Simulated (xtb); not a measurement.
# Run report: SiBrClF2, calculation of the molecule and its ions

- system: SiBrClF2
- method: GFN2-xTB, ALPB solvent acetone (xtb 6.7.1)

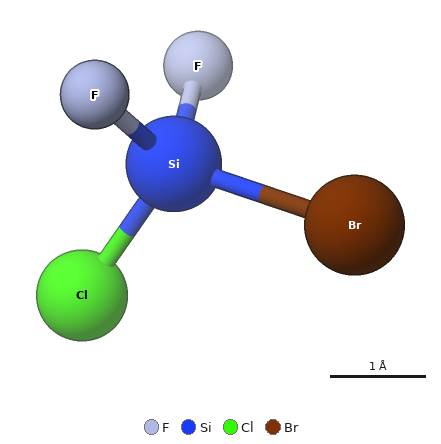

*The structure as given in the input (ball-and-stick view, seen at a tilt).*

Input (mol.sdf):
```

     RDKit          3D

  5  4  0  0  0  0  0  0  0  0999 V2000
    1.1818   -1.0655    0.0137 F   0  0  0  0  0  0  0  0  0  0  0  0
   -0.0985   -0.1583   -0.0767 Si  0  0  0  0  0  4  0  0  0  0  0  0
   -0.8035   -0.1909    1.3277 F   0  0  0  0  0  0  0  0  0  0  0  0
   -1.2214   -0.8414   -1.3185 Cl  0  0  0  0  0  0  0  0  0  0  0  0
    0.4927    1.8790   -0.5396 Br  0  0  0  0  0  0  0  0  0  0  0  0
  2  1  1  0
  3  2  1  0
  4  2  1  0
  5  2  1  0
M  END
$$$$
```

File xcontrol:
```
$chrg 0
$spin 0
$end
```

Run as:
```bash
xtb mol.sdf --gfn 2 --vipea --norestart -I xcontrol --alpb acetone | tee run.log
```

The program's output:
```
* xtb version 6.7.1
   ID    Z sym.   atoms
    1    9 F      1, 3
    2   14 Si     2
    3   17 Cl     4
    4   35 Br     5

           -------------------------------------------------
          |                Calculation Setup                |
           -------------------------------------------------

          program call               : xtb mol.sdf --gfn 2 --vipea --norestart -I xcontrol --alpb acetone
          coordinate file            : mol.sdf
          omp threads                :                     1

           -------------------------------------------------
          |                 G F N 2 - x T B                 |
           -------------------------------------------------

      * Hamiltonian:
        H0-scaling (s, p, d)           1.850000    2.230000    2.230000
        zeta-weighting                 0.500000
      * Dispersion:
        s8                             2.700000
        a1                             0.520000
        a2                             5.000000
        s9                             5.000000
      * Repulsion:
        kExp                           1.500000    1.000000
        rExp                           1.000000
      * Coulomb:
        alpha                          2.000000
        third order                    shell-resolved
        anisotropic                    true
        a3                             3.000000
        a5                             4.000000
        cn-shift                       1.200000
        cn-exp                         4.000000
        max-rad                        5.000000

      * Solvation model:               ALPB
        Solvent                        acetone
        Parameter file                 internal GFN2-xTB/ALPB
        Dielectric constant                2.0700E+01
        Reference state                gsolv [1 M gas/solution]
        Free energy shift                  5.9241E-03 Eh       3.7175E+00 kcal/mol
        Temperature                        2.9815E+02 K
        Density                            7.9000E-01 kg/L
        Solvent mass                       5.8080E+01 g/mol
        Interaction kernel             P16
        Born radius scaling (c1)           1.8274E+00
        Born radii integrator          GBOBC
        Born offset                        0.0000E+00 a0       0.0000E+00 AA
        H-bond correction              true
        Ion screening                  false
        Surface tension                    1.0000E-05 Eh       1.5569E+01 dyn/cm
        Grid points                               230 per atom

          ...................................................
          :                      SETUP                      :
          :.................................................:
          :  # basis functions                  38          :
          :  # atomic orbitals                  35          :
          :  # shells                           13          :
          :  # electrons                        32          :
          :  max. iterations                   250          :
          :  Hamiltonian                  GFN2-xTB          :
          :  restarted?                      false          :
          :  GBSA solvation                   true          :
          :  PC potential                    false          :
          :  electronic temp.          300.0000000     K    :
          :  accuracy                    1.0000000          :
          :  -> integral cutoff          0.2500000E+02      :
          :  -> integral neglect         0.1000000E-07      :
          :  -> SCF convergence          0.1000000E-05 Eh   :
          :  -> wf. convergence          0.1000000E-03 e    :
          :  Broyden damping             0.4000000          :
          :  net charge                          0          :
          :  unpaired electrons                  0          :
          ...................................................

 iter      E             dE          RMSdq      gap      omega  full diag
   1    -19.9807584 -0.199808E+02  0.941E+00    8.74       0.0  T
   2    -20.0687567 -0.879984E-01  0.546E+00    7.57       1.0  T
   3    -20.0790480 -0.102913E-01  0.281E+00    7.89       1.0  T
   4    -20.0816650 -0.261701E-02  0.258E+00    7.19       1.0  T
   5    -20.0832465 -0.158154E-02  0.153E+00    7.83       1.0  T
   6    -20.0899796 -0.673306E-02  0.877E-01    7.68       1.0  T
   7    -20.0925036 -0.252396E-02  0.316E-01    7.56       1.0  T
   8    -20.0926628 -0.159200E-03  0.229E-01    7.51       1.0  T
   9    -20.0925833  0.794219E-04  0.260E-01    7.57       1.0  T
  10    -20.0927887 -0.205382E-03  0.434E-02    7.54       1.0  T
  11    -20.0927920 -0.330606E-05  0.277E-02    7.54       1.6  T
  12    -20.0927880  0.401360E-05  0.368E-02    7.53       1.2  T
  13    -20.0927924 -0.441927E-05  0.262E-03    7.54      17.1  T
  14    -20.0927923  0.102041E-06  0.604E-03    7.54       7.4  T
  15    -20.0927924 -0.115170E-06  0.877E-04    7.54      51.0  T
  16    -20.0927924  0.167683E-08  0.103E-03    7.54      43.4  T
  17    -20.0927925 -0.298201E-08  0.131E-04    7.54     341.3  T

   *** convergence criteria satisfied after 17 iterations ***

         #    Occupation            Energy/Eh            Energy/eV
      -------------------------------------------------------------
         1        2.0000           -1.1162208             -30.3739
       ...           ...                  ...                  ...
        10        2.0000           -0.5576012             -15.1731
        11        2.0000           -0.5451815             -14.8351
        12        2.0000           -0.5078055             -13.8181
        13        2.0000           -0.4984050             -13.5623
        14        2.0000           -0.4918618             -13.3842
        15        2.0000           -0.4633847             -12.6093
        16        2.0000           -0.4611955             -12.5498 (HOMO)
        17                         -0.1841859              -5.0120 (LUMO)
        18                         -0.1720196              -4.6809
        19                         -0.1623641              -4.4182
        20                         -0.0973768              -2.6498
        21                         -0.0502995              -1.3687
       ...                                ...                  ...
        35                          1.4578267              39.6695
      -------------------------------------------------------------
                  HL-Gap            0.2770097 Eh            7.5378 eV
             Fermi-level           -0.3226907 Eh           -8.7809 eV

 SCC (total)                   0 d,  0 h,  0 min,  0.019 sec
 SCC setup                      ...        0 min,  0.000 sec (  1.686%)
 Dispersion                     ...        0 min,  0.000 sec (  0.216%)
 classical contributions        ...        0 min,  0.000 sec (  0.058%)
 integral evaluation            ...        0 min,  0.003 sec ( 13.917%)
 iterations                     ...        0 min,  0.011 sec ( 57.689%)
 molecular gradient             ...        0 min,  0.005 sec ( 25.503%)
 printout                       ...        0 min,  0.000 sec (  0.834%)

         :::::::::::::::::::::::::::::::::::::::::::::::::::::
         ::                     SUMMARY                     ::
         :::::::::::::::::::::::::::::::::::::::::::::::::::::
         :: total energy             -20.014165638427 Eh    ::
         :: total w/o Gsasa/hb       -20.010111677073 Eh    ::
         :: gradient norm              0.155261034550 Eh/a0 ::
         :: HOMO-LUMO gap              7.537816387146 eV    ::
         ::.................................................::
         :: SCC energy               -20.092791702683 Eh    ::
         :: -> isotropic ES            0.043455114134 Eh    ::
         :: -> anisotropic ES         -0.001833604790 Eh    ::
         :: -> anisotropic XC         -0.023706985567 Eh    ::
         :: -> dispersion             -0.004568717225 Eh    ::
         :: -> Gsolv                  -0.004604223961 Eh    ::
         ::    -> Gelec               -0.000550262607 Eh    ::
         ::    -> Gsasa               -0.009978102618 Eh    ::
         ::    -> Ghb                  0.000000000000 Eh    ::
         ::    -> Gshift               0.005924141264 Eh    ::
         :: repulsion energy           0.078626064255 Eh    ::
         :: add. restraining           0.000000000000 Eh    ::
         :: total charge               0.000000000000 e     ::
         :::::::::::::::::::::::::::::::::::::::::::::::::::::

           -------------------------------------------------
          |        vertical delta SCC IP calculation        |
           -------------------------------------------------

 iter      E             dE          RMSdq      gap      omega  full diag
   1    -19.5159639 -0.195160E+02  0.648E+00    7.54       0.0  T
   2    -19.4759882  0.399757E-01  0.646E+00    7.52       1.0  T
   3    -19.5357671 -0.597789E-01  0.526E+00    7.95       1.0  T
   4    -19.5651247 -0.293576E-01  0.309E+00    8.07       1.0  T
   5    -19.5616414  0.348329E-02  0.247E+00    8.24       1.0  T
   6    -19.5330841  0.285573E-01  0.440E+00    8.01       1.0  T
   7    -19.5535136 -0.204294E-01  0.283E+00    8.30       1.0  T
   8    -19.5507964  0.271720E-02  0.310E+00    8.30       1.0  T
   9    -19.5642915 -0.134951E-01  0.180E+00    8.31       1.0  T
  10    -19.5515951  0.126964E-01  0.240E+00    8.32       1.0  T
  11    -19.5677036 -0.161085E-01  0.101E+00    8.31       1.0  T
  12    -19.5679503 -0.246743E-03  0.877E-01    8.33       1.0  T
  13    -19.5638448  0.410549E-02  0.158E+00    8.32       1.0  T
  14    -19.5665679 -0.272307E-02  0.119E+00    8.33       1.0  T
  15    -19.5688256 -0.225773E-02  0.673E-01    8.33       1.0  T
  16    -19.5682054  0.620288E-03  0.821E-01    8.33       1.0  T
  17    -19.5697142 -0.150880E-02  0.183E-01    8.33       1.0  T
  18    -19.5697897 -0.755719E-04  0.368E-02    8.33       1.2  T
  19    -19.5697898 -0.543447E-07  0.304E-02    8.33       1.5  T
  20    -19.5697894  0.391766E-06  0.189E-02    8.33       2.4  T
  21    -19.5697895 -0.100012E-06  0.141E-02    8.33       3.2  T
  22    -19.5697894  0.566907E-07  0.169E-02    8.33       2.6  T
  23    -19.5697900 -0.615009E-06  0.447E-03    8.33      10.0  T
  24    -19.5697900  0.768868E-08  0.260E-03    8.33      17.2  T
  25    -19.5697900 -0.113593E-07  0.811E-04    8.33      55.1  T
  26    -19.5697901 -0.929056E-09  0.498E-04    8.33      89.7  T
     SCC iter.                  ...        0 min,  0.016 sec
     gradient                   ...        0 min,  0.005 sec
------------------------------------------------------------------------
empirical IP shift (eV):    4.8455
delta SCC IP (eV):    9.3861
------------------------------------------------------------------------
           -------------------------------------------------
          |        vertical delta SCC EA calculation        |
           -------------------------------------------------

 iter      E             dE          RMSdq      gap      omega  full diag
   1    -20.1661757 -0.201662E+02  0.550E+00    0.46       0.0  T
   2    -20.2082883 -0.421126E-01  0.533E+00    0.37       1.0  T
   3    -20.2173198 -0.903142E-02  0.534E+00    0.26       1.0  T
   4    -20.2168265  0.493231E-03  0.465E+00    0.33       1.0  T
   5    -20.2273379 -0.105114E-01  0.228E+00    0.35       1.0  T
   6    -20.2296054 -0.226751E-02  0.600E-01    0.44       1.0  T
   7    -20.2297935 -0.188052E-03  0.454E-01    0.44       1.0  T
   8    -20.2299697 -0.176280E-03  0.230E-01    0.45       1.0  T
   9    -20.2300396 -0.698359E-04  0.156E-01    0.46       1.0  T
  10    -20.2301098 -0.702224E-04  0.191E-01    0.47       1.0  T
  11    -20.2301325 -0.226447E-04  0.127E-01    0.47       1.0  T
  12    -20.2301368 -0.439205E-05  0.450E-02    0.47       1.0  T
  13    -20.2301391 -0.229609E-05  0.202E-02    0.47       2.2  T
  14    -20.2301395 -0.346962E-06  0.599E-03    0.47       7.5  T
  15    -20.2301395 -0.223951E-07  0.627E-03    0.47       7.1  T
  16    -20.2301395 -0.675760E-08  0.672E-04    0.47      66.5  T
  17    -20.2301395 -0.169372E-09  0.411E-04    0.47     108.9  T
     SCC iter.                  ...        0 min,  0.010 sec
     gradient                   ...        0 min,  0.011 sec
------------------------------------------------------------------------
empirical EA shift (eV):    4.8455
delta SCC EA (eV):   -1.1081
------------------------------------------------------------------------
           -------------------------------------------------
          |                Property Printout                |
           -------------------------------------------------

    * Orbital Energies and Occupations

         #    Occupation            Energy/Eh            Energy/eV
      -------------------------------------------------------------
         1        2.0000           -1.0563360             -28.7444
       ...           ...                  ...                  ...
         5        2.0000           -0.5926760             -16.1275
         6        2.0000           -0.5124027             -13.9432
         7        2.0000           -0.5060937             -13.7715
         8        2.0000           -0.5043483             -13.7240
         9        2.0000           -0.4939995             -13.4424
        10        2.0000           -0.4883810             -13.2895
        11        2.0000           -0.4676737             -12.7260
        12        2.0000           -0.4313508             -11.7377
        13        2.0000           -0.4274841             -11.6324
        14        2.0000           -0.3995788             -10.8731
        15        2.0000           -0.3667926              -9.9809
        16        2.0000           -0.3647020              -9.9240
        17        0.9999           -0.0908668              -2.4726 (HOMO)
        18        0.0001           -0.0734743              -1.9993 (LUMO)
        19                         -0.0602122              -1.6385
        20                         -0.0124393              -0.3385
        21                          0.0321934               0.8760
        22                          0.0324692               0.8835
        23                          0.0360599               0.9812
        24                          0.0427061               1.1621
        25                          0.0773215               2.1040
        26                          0.0949152               2.5828
        27                          0.0953098               2.5935
        28                          0.1307333               3.5574
       ...                                ...                  ...
        35                          1.5605358              42.4643
      -------------------------------------------------------------
                  HL-Gap            0.0173925 Eh            0.4733 eV
             Fermi-level           -0.1549775 Eh           -4.2172 eV

     #   Z          covCN         q      C6AA      α(0)
     1   9 F        0.708    -0.362    13.059     4.267
     2  14 Si       3.047     0.523   162.941    27.714
     3   9 F        0.708    -0.362    13.059     4.267
     4  17 Cl       0.849    -0.377   111.341    16.142
     5  35 Br       0.870    -0.422   196.910    22.625

 Mol. C6AA /au·bohr⁶  :       1920.951387
 Mol. C8AA /au·bohr⁸  :      97954.675663
 Mol. α(0) /au        :         75.014911

Wiberg/Mayer (AO) data.
largest (>0.10) Wiberg bond orders for each atom

 ---------------------------------------------------------------------------
     #   Z sym  total        # sym  WBO       # sym  WBO       # sym  WBO
 ---------------------------------------------------------------------------
     1   9 F    1.053 --     2 Si   0.946
     2  14 Si   4.194 --     5 Br   1.262     4 Cl   1.041     1 F    0.946
                             3 F    0.946
     3   9 F    1.053 --     2 Si   0.946
     4  17 Cl   1.202 --     2 Si   1.041
     5  35 Br   1.415 --     2 Si   1.262
 ---------------------------------------------------------------------------

molecular dipole:
                 x           y           z       tot (Debye)
 q only:        0.122      -0.197       0.378
   full:       -0.405      -2.695       1.245       7.616
molecular quadrupole (traceless):
                xx          xy          yy          xz          yz          zz
 q only:        1.400      -1.986      -2.723      -0.598       0.604       1.322
  q+dip:        7.828      -8.346     -15.043      -0.567       5.583       7.215
   full:        8.301      -8.355     -16.081       0.090       6.288       7.780

           -------------------------------------------------
          | TOTAL ENERGY              -20.151512704390 Eh   |
          | GRADIENT NORM               0.224505465179 Eh/α |
          | HOMO-LUMO GAP               0.473274171863 eV   |
           -------------------------------------------------

------------------------------------------------------------------------
------------------------------------------------------------------------
 total:
 *  cpu-time:     0 d,  0 h,  0 min,  0.073 sec
 * ratio c/w:     0.895 speedup
 SCF:
 *  cpu-time:     0 d,  0 h,  0 min,  0.058 sec
 * ratio c/w:     0.872 speedup
```

Standard error:
```
normal termination of xtb
```

Key numbers:

```csv
quantity,value
outcome,converged
electrons treated,32
total energy,−20.014166 hartree
dispersion energy,−0.004569 hartree
solvation energy,−0.004604 hartree
basis functions,38
hardware,"1 thread of Intel Xeon @ 2.50GHz (Skylake/Cascade Lake), 160 GiB of memory available, shared host"
peak memory,0.096 GiB
```
